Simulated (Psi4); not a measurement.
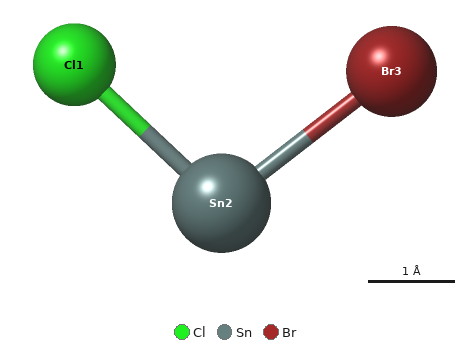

The structure as given in the input (ball-and-stick view, seen on its broad side; atoms are numbered from 1 in the order of the input). Sticks mark near contacts. Bond lengths as drawn: Br–Sn 2.52 Å and Cl–Sn 2.36 Å.

Property calculation of SnBrCl

SnBrCl, SMILES [Cl][Sn][Br], computed with PBE0/def2-TZVPP, RKS, dispersion D4, core potentials def2 (Psi4 1.11).

The geometry was optimised with PBE0/def2-TZVP.

Log:
```
Psi4 1.11 release

   => Loading Basis Set <=

    Name: DEF2-TZVPP
    Role: ORBITAL
    Keyword: BASIS

    !!!  WARNING: ECP capability is in beta. Please check occupations closely.  !!!

   => PBE0-D4(BJ,EEQ)ATM: Empirical Dispersion <=

        a1 =       0.400856
        a2 =       5.029288
       alp =      16.000000
        s6 =       1.000000
        s8 =       1.200655
        s9 =       1.000000
        ga =       3.000000
        gc =       2.000000
        wf =       6.000000

         ---------------------------------------------------------
                                   SCF
                              RKS Reference
                        2 Threads,   3147 MiB Core
         ---------------------------------------------------------

  ==> Geometry <==

    Molecular point group: c1
    Full point group: Cs

    Geometry (in Angstrom), charge = 0, multiplicity = 1:

       Center              X                  Y                   Z               Mass
    ------------   -----------------  -----------------  -----------------  -----------------
         CL           1.057416404492     2.043735728496     0.000000000000    34.968852682000
         SN          -0.719391967999     0.486084664061    -0.000000000000   119.902201630000
         BR           0.624443492152    -1.644100965074     0.000000000000    78.918337600000

  Running in c1 symmetry.

  Rotational constants: A =      0.13658  B =      0.04255  C =      0.03244 [cm^-1]
  Rotational constants: A =   4094.43141  B =   1275.54728  C =    972.56268 [MHz]
  Nuclear repulsion =  330.333542367920870

  Charge       = 0
  Multiplicity = 1
  Electrons    = 74
  Nalpha       = 37
  Nbeta        = 37

  ==> Algorithm <==

  SCF Algorithm Type is DF.
  DIIS enabled.
  MOM disabled.
  Fractional occupation disabled.
  Guess Type is SAD.
  Energy threshold   = 1.00e-06
  Density threshold  = 1.00e-06
  Integral threshold = 1.00e-12

  ==> Primary Basis <==

  Basis Set: DEF2-TZVPP
    Blend: DEF2-TZVPP
    Number of shells: 46
    Number of basis functions: 140
    Number of Cartesian functions: 162
    Spherical Harmonics?: true
    Max angular momentum: 3

  Core potential: DEF2-TZVPP
    Number of shells: 4
    Number of ECP primitives: 18
    Number of ECP core electrons: 28
    Max angular momentum: 3

  ==> DFT Potential <==

   => LibXC <=

    Version 7.1.2

   => Composite Functional: PBE0-D4BJEEQATM <=

    PBE0-d4bjeeqatm Hyb-GGA Exchange-Correlation Functional

    Deriv               =              1
    GGA                 =           TRUE
    Meta                =          FALSE

    Exchange Hybrid     =           TRUE
    MP2 Hybrid          =          FALSE

   => Exchange Functionals <=

    0.7500   Perdew, Burke & Ernzerhof

   => Exact (HF) Exchange <=

    0.2500               HF

   => Correlation Functionals <=

    1.0000   Perdew, Burke & Ernzerhof

   => LibXC Density Thresholds  <==

    XC_HYB_GGA_XC_PBEH:  1.00E-15

   => Molecular Quadrature <=

    Radial Scheme          =       TREUTLER
    Pruning Scheme         =           NONE
    Nuclear Scheme         =       TREUTLER

    Blocking Scheme        =         OCTREE
    BS radius alpha        =              1
    Pruning alpha          =              1
    Radial Points          =             99
    Spherical Points       =            590
    Total Points           =         165512
    Total Blocks           =           1380
    Max Points             =            256
    Max Functions          =            125
    Weights Tolerance      =       1.00E-15

   => Loading Basis Set <=

    Name: (DEF2-TZVPP AUX)
    Role: JKFIT
    Keyword: DF_BASIS_SCF

  ==> Integral Setup <==

  DFHelper Memory: AOs need 0.092 GiB; user supplied 1.858 GiB.
  SCF_SUBTYPE=INCORE selected. In-core MEM_DF algorithm will be used.
  Using in-core AOs.

  ==> MemDFJK: Density-Fitted J/K Matrices <==

    J tasked:                   Yes
    K tasked:                   Yes
    wK tasked:                   No
    Memory [MiB]:              1902
    Algorithm:                 Core
    Schwarz Cutoff:           1E-12
    Mask sparsity (%):       6.1020
    Fitting Condition:        1E-10

   => Auxiliary Basis Set <=

  Basis Set: (DEF2-TZVPP AUX)
    Blend: DEF2-UNIVERSAL-JKFIT
    Number of shells: 144
    Number of basis functions: 612
    Number of Cartesian functions: 835
    Spherical Harmonics?: true
    Max angular momentum: 5

  Cached 100.0% of DFT collocation blocks in 0.447 [GiB].

  Minimum eigenvalue in the overlap matrix is 4.2032812140E-03.
  Reciprocal condition number of the overlap matrix is 1.0337129624E-03.
    Using symmetric orthogonalization.

  ==> Pre-Iterations <==

  SCF Guess: Superposition of Atomic Densities via on-the-fly atomic UHF (no occupation information).

 WARNING: Atomic UHF is not converging! Try casting from a smaller basis or call Rob at CCMST.
   -------------------------
    Irrep   Nso     Nmo
   -------------------------
     A        140     140
   -------------------------
    Total     140     140
   -------------------------

  ==> Iterations <==

                           Total Energy        Delta E     RMS |[F,P]|

   @DF-RKS iter SAD: -3245.58217235802113   -3.24558e+03   0.00000e+00
   @DF-RKS iter   1: -3247.87151403267853   -2.28934e+00   1.16640e-02 ADIIS/DIIS
   @DF-RKS iter   2: -3247.87853867581543   -7.02464e-03   1.13545e-02 ADIIS/DIIS
   @DF-RKS iter   3: -3248.33898563844241   -4.60447e-01   1.03330e-03 ADIIS/DIIS
   @DF-RKS iter   4: -3248.34982067075089   -1.08350e-02   4.33624e-04 ADIIS/DIIS
   @DF-RKS iter   5: -3248.35161733960467   -1.79667e-03   1.15314e-04 ADIIS/DIIS
   @DF-RKS iter   6: -3248.35170908198734   -9.17424e-05   1.42925e-05 DIIS
   @DF-RKS iter   7: -3248.35171146146286   -2.37948e-06   7.32322e-06 DIIS
   @DF-RKS iter   8: -3248.35171200714058   -5.45678e-07   2.12283e-06 DIIS
   @DF-RKS iter   9: -3248.35171204837661   -4.12360e-08   3.59237e-07 DIIS
  Energy and wave function converged.

  ==> Post-Iterations <==

   Electrons on quadrature grid:
      Ntotal   =   73.9999981125 ; deviation = -1.887e-06

    Orbital Energies [Eh]
    ---------------------

    Doubly Occupied:

       1A   -483.248858     2A   -101.688102     3A    -62.649197
       4A    -56.421366     5A    -56.420283     6A    -56.419735
       7A     -9.514565     8A     -8.768097     9A     -7.245261
      10A     -7.242537    11A     -7.241348    12A     -6.574616
      13A     -6.571014    14A     -6.569304    15A     -5.195226
      16A     -3.531629    17A     -3.525179    18A     -3.523034
      19A     -2.661164    20A     -2.660310    21A     -2.658941
      22A     -2.655988    23A     -2.655858    24A     -1.094745
      25A     -1.091733    26A     -1.089729    27A     -1.089196
      28A     -1.084305    29A     -0.822405    30A     -0.775752
      31A     -0.498328    32A     -0.372326    33A     -0.346232
      34A     -0.344274    35A     -0.315011    36A     -0.306803
      37A     -0.288571

    Virtual:

      38A     -0.116410    39A     -0.034698    40A     -0.028460
      41A      0.091723    42A      0.095644    43A      0.104886
      44A      0.133140    45A      0.165886    46A      0.170291
      47A      0.171303    48A      0.188823    49A      0.207062
      50A      0.276691    51A      0.278873    52A      0.295500
      53A      0.311322    54A      0.320232    55A      0.348952
      56A      0.380353    57A      0.390327    58A      0.398760
      59A      0.413862    60A      0.425969    61A      0.456249
      62A      0.495784    63A      0.508647    64A      0.514692
      65A      0.538024    66A      0.678228    67A      0.691977
      68A      0.722931    69A      0.729894    70A      0.794002
      71A      0.817191    72A      0.818441    73A      0.876384
      74A      0.876938    75A      0.880976    76A      1.024239
      77A      1.042273    78A      1.092424    79A      1.099972
      80A      1.113022    81A      1.137449    82A      1.261364
      83A      1.363273    84A      1.366974    85A      1.397988
      86A      1.411917    87A      1.447327    88A      1.539739
      89A      1.539983    90A      1.547153    91A      1.552361
      92A      1.629170    93A      1.633286    94A      1.653379
      95A      1.694669    96A      1.702473    97A      1.762744
      98A      1.778401    99A      1.854368   100A      1.868623
     101A      1.889919   102A      1.997157   103A      2.077303
     104A      2.085676   105A      2.101522   106A      2.102056
     107A      2.137299   108A      2.153232   109A      2.209497
     110A      2.251843   111A      2.269949   112A      2.297684
     113A      2.339495   114A      2.345808   115A      2.375364
     116A      2.452712   117A      2.496741   118A      2.518868
     119A      2.625065   120A      3.310840   121A      4.022015
     122A      4.027292   123A      4.080432   124A      4.100907
     125A      4.139428   126A      7.486727   127A      8.080236
     128A      8.084951   129A      8.153703   130A      8.169136
     131A      8.213444   132A     10.758589   133A     10.773648
     134A     10.928045   135A     24.937671   136A     36.099835
     137A     36.728904   138A     36.817125   139A     36.863990
     140A    113.502383

    Final Occupation by Irrep:
              A
    DOCC [    37 ]
    NA   [    37 ]
    NB   [    37 ]

  @DF-RKS Final Energy: -3248.35171204837661

   => Energetics <=

    Nuclear Repulsion Energy =            330.3335423679208702
    One-Electron Energy =               -5254.4879954371454005
    Two-Electron Energy =                1779.4898557908991279
    DFT Exchange-Correlation Energy =    -103.6836006935362207
    Empirical Dispersion Energy =          -0.0035140765146706
    VV10 Nonlocal Energy =                  0.0000000000000000
    Total Energy =                      -3248.3517120483766121

Computation Completed

Properties will be evaluated at   0.000000,   0.000000,   0.000000 [a0]

Properties computed using the SCF density matrix

 Multipole Moments:

 ------------------------------------------------------------------------------------
     Multipole            Electronic (a.u.)      Nuclear  (a.u.)        Total (a.u.)
 ------------------------------------------------------------------------------------

 L = 1.  Multiply by 2.5417464519 to convert [e a0] to [Debye]
 Dipole X            :        -46.5802209           45.3628337           -1.2173872
 Dipole Y            :         23.0456947          -22.8773340            0.1683607
 Dipole Z            :         -0.0000001            0.0000000           -0.0000001
 Magnitude           :                                                    1.2289739

 ------------------------------------------------------------------------------------

	total time  =         34 seconds =       0.57 minutes

Properties will be evaluated at   0.000000,   0.000000,   0.000000 [a0]
OEProp: No title given, name of density matrix used for the following properties is 'SCF density'

 Multipole Moments:

 ------------------------------------------------------------------------------------
     Multipole            Electronic (a.u.)      Nuclear  (a.u.)        Total (a.u.)
 ------------------------------------------------------------------------------------

 L = 1.  Multiply by 2.5417464519 to convert [e a0] to [Debye]
 Dipole X            :        -46.5802209           45.3628337           -1.2173872
 Dipole Y            :         23.0456947          -22.8773340            0.1683607
 Dipole Z            :         -0.0000001            0.0000000           -0.0000001
 Magnitude           :                                                    1.2289739

 ------------------------------------------------------------------------------------
  Mulliken Charges: (a.u.)
   Center  Symbol    Alpha    Beta     Spin     Total
       1    CL     8.68929  8.68929  0.00000 -0.37857
       2    SN    10.63211 10.63211  0.00000  0.73578
       3    BR    17.67860 17.67860  0.00000 -0.35721

   Total alpha = 37.00000, Total beta = 37.00000, Total charge = -0.00000

  Lowdin Charges: (a.u.)
   Center  Symbol    Alpha    Beta     Spin     Total
       1    CL     8.51081  8.51081  0.00000 -0.02163
       2    SN    10.97569 10.97569  0.00000  0.04861
       3    BR    17.51349 17.51349  0.00000 -0.02699

  Total alpha = 37.00000, Total beta = 37.00000, Total charge =  0.00000

  Wiberg Bond Indices using Orthogonal Lowdin Orbitals:

  Irrep: 1 Size: 3 x 3

                 1                   2                   3

    1     0.00000000000000     1.72934090982133     0.07248963382969
    2     1.72934090982133     0.00000000000000     1.77589489666213
    3     0.07248963382969     1.77589489666213     0.00000000000000

  Atomic Valences:

 #  #
 Irrep: 1
      1:    1.801830543651010
      2:    3.505235806483451
      3:    1.848384530491811

    Psi4 run time: 0:00:34.93
```

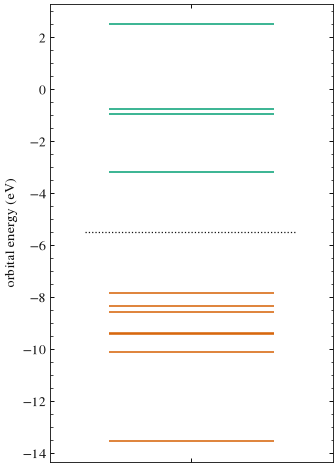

Orbital energies near the frontier; the dotted line parts filled from empty levels, and levels within 0.02 eV of each other stand side by side. Highest filled −7.85 eV, lowest empty −3.17 eV, 4.68 eV apart.

This output came from the following input.

Input file (brclsn.in):
```
memory 3300 mb

molecule {
  0 1
  Cl     0.554387     1.714073     0.547511
  Sn    -0.946235     0.167627    -0.422006
  Br     0.367762    -1.947235    -0.042065
  symmetry c1
}

set basis def2-TZVPP
set scf_type df
set dft_radial_points 99
set dft_spherical_points 590

energy_value, wavefunction = energy('pbe0-d4', return_wfn=True)
oeprop(wavefunction, 'DIPOLE', 'MULLIKEN_CHARGES', 'LOWDIN_CHARGES', 'WIBERG_LOWDIN_INDICES')
```

Command:
```bash
psi4 -i brclsn.in -o brclsn.out -n 2
```

Results in brief:

- outcome: converged
- total energy: −3248.351712 hartree
- dispersion energy: −0.003514 hartree
- basis functions: 140
- HOMO: −7.85 eV
- LUMO: −3.17 eV
- dipole moment: 3.12 D
- hardware: 2 threads of Intel Xeon @ 2.50GHz (Skylake/Cascade Lake), 189 GiB of memory available, shared host
- wall time: 38 s (CPU time 57 s)
- peak memory: 0.84 GiB
